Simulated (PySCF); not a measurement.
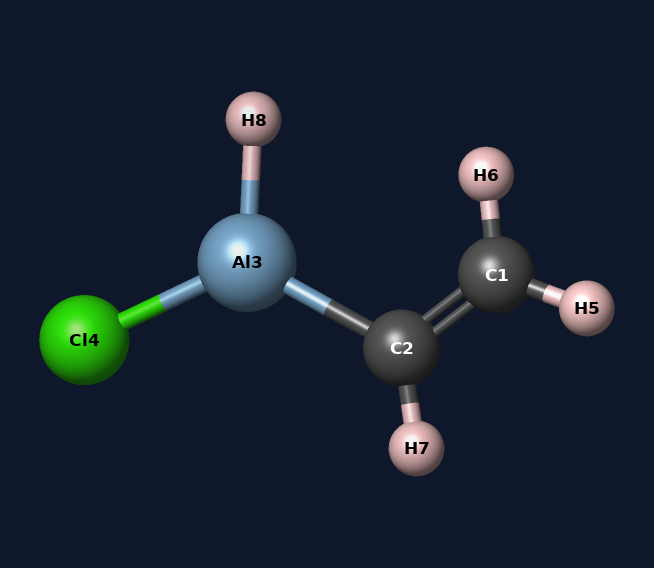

The geometry was computed by an optimisation with GFN2-xTB. No frequency run is at hand to confirm it as a minimum. Method: B3LYP/pcJ-1 indirect spin-spin coupling, non-relativistic, gas phase (PySCF 2.14.0). Isotopes: 27Al, 13C, 1H.

Give the spin–spin coupling constants of these pairs, with the number of bonds between them: C1/C2, C1/H6, C1/H7, C2/H8, Al3/H6, H5/H7, H6/H7.

```
   pair  bonds apart  J (Hz)
 C1, C2            1    63.3
 C1, H6            1   161.6
 C1, H7            2    −6.1
 C2, H8            2    31.6
Al3, H6            3    20.7
 H5, H7            3    16.0
 H6, H7            3    23.0
```

The geometry is semi-empirical. Around Al such bond lengths and angles can be off by a tenth of an ångström or more and by several degrees, and values that hang on the shape move with them.

The B3LYP/pcJ-1 indirect spin-spin coupling run behind this (8 atoms in its input) took 17 s of wall time on one thread of Arm Neoverse V1, with a peak memory of 0.73 GiB. The host was shared, so the time is rough.
